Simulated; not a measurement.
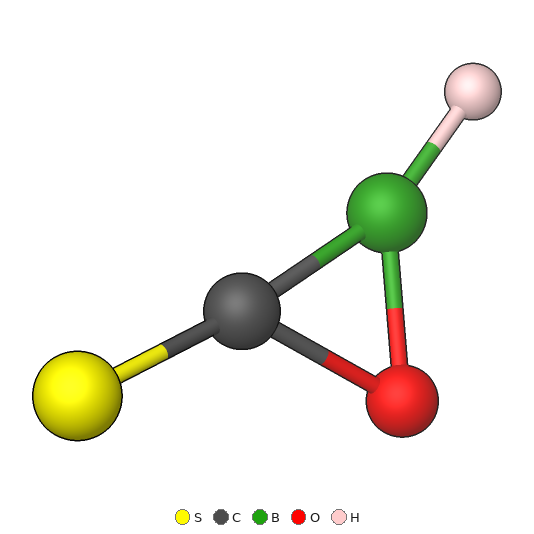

A ball-and-stick model of a molecule. Every bond is drawn as one stick, whatever its order.

The geometry was computed by an optimisation with PBE-D4/def2-SVP. No frequency run is at hand to confirm it as a minimum.

Question: Give the formula.

Answer: CHBOS, 5 atoms: 1 carbon, 1 hydrogen, 1 boron, 1 oxygen and 1 sulfur.

Question: Give the symmetry (Schoenflies symbol).

Answer: Cs.

Question: How many sets of symmetry-equivalent atoms are there?

Answer: 5: 1 S, 1 C, 1 B, 1 O, 1 H.

Question: How many bonds of each kind are drawn?

Answer: 1 C–S, 1 B–H, 1 C–B, 1 B–O, 1 C–O. Sticks follow a distance rule.

The run behind this (5 atoms in its input) took 9.5 s of wall time on 2 threads of Arm Neoverse V1. The host was shared, and the program was a development build.
